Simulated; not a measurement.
# Counting the atoms in a cell of MoS₃

MoS₃ in the tetragonal space group I4/mcm; a = 6.565 Å and c = 9.263 Å. Cell and atoms were relaxed with PBEsol.

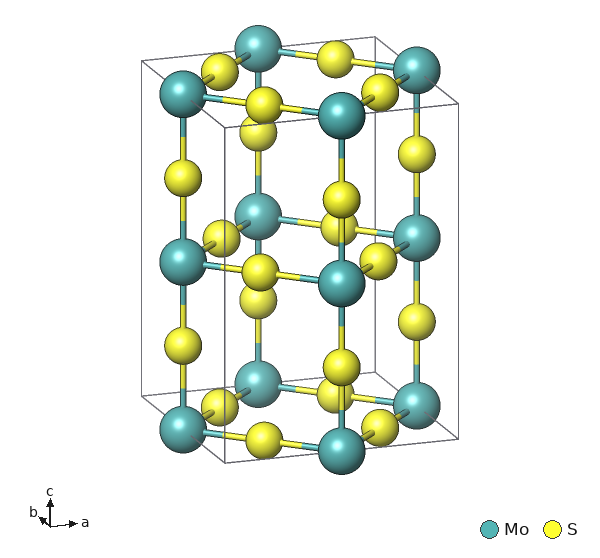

The picture shows more atoms than one cell owns: a corner is shared by eight cells, an edge by four and a face by two. That gives:

```
element       place  drawn  share of each  atoms
     Mo  on an edge      8            1/4      2
     Mo   on a face      4            1/2      2
      S   on a face     16            1/2      8
      S      inside      4              1      4
```

So the cell holds 4 Mo and 12 S, which is four formula units of MoS₃.

Its volume is 399.24 Å³ and the atoms in it weigh 768.52 u, so the density is 768.52 × 1.6605 / 399.24 = 3.20 g/cm³.

This arrangement was built for the calculation; it isn't taken from a measured crystal.

Run time: 2.6 min on 4 threads of Arm Neoverse V2, shared host (cell relaxation, PBEsol, MoS3, 8 atoms, k-mesh 8×8×8, cutoff 1088.5 eV).
